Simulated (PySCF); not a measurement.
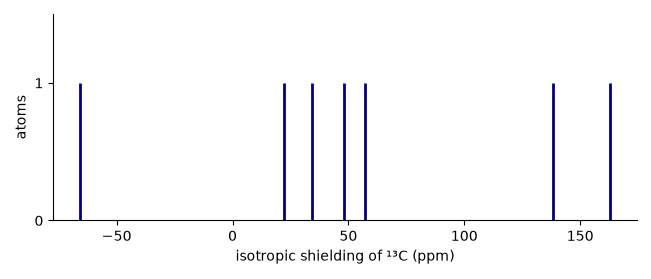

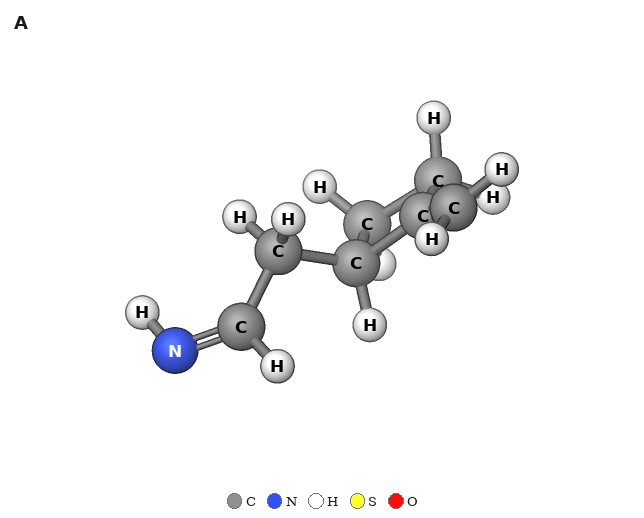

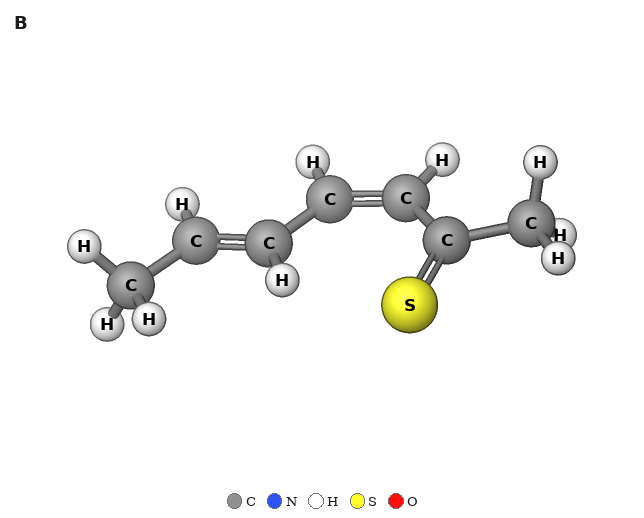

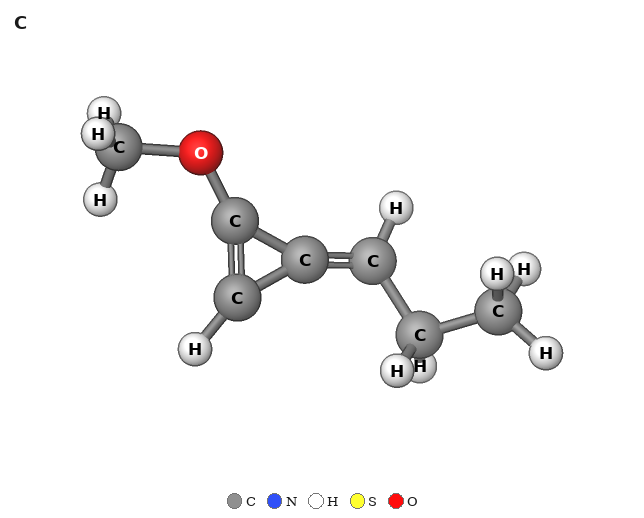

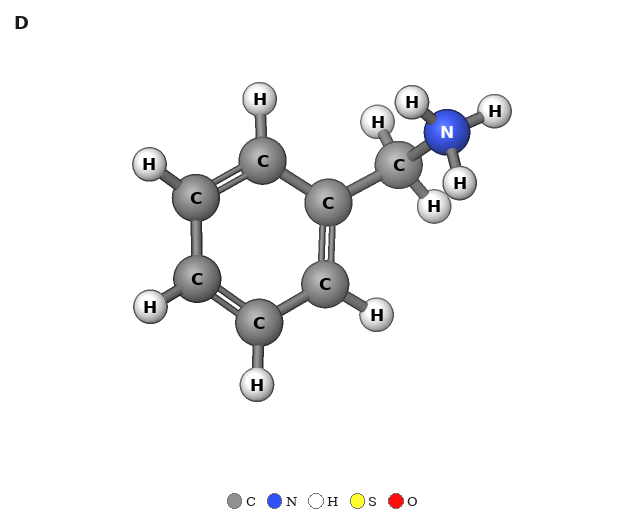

The sticks are computed shieldings of one of the molecules, for one fixed geometry (GFN2-xTB) with near-equal lines merged to their mean. Low shielding means a high chemical shift. Method: GIAO PBE0/pcSseg-1 NMR shielding, non-relativistic, gas phase (PySCF 2.14.0).

Match the spectrum to a structure.

Answer. B, `C/C=C/C=C\C(C)=S`. Its 7 C atoms give lines at −65.9, 22.2, 34.2, 48.2, 57.3, 138.4, 162.9 ppm.

Timing: 4 timed runs behind this (PBE0/pcSseg-1 NMR shielding; inputs of 18 to 19 atoms) needed 26 to 37 s of wall time each, on one thread of various AMD EPYC and Intel Xeon processors. The hosts were shared with other jobs, which can slow a run.
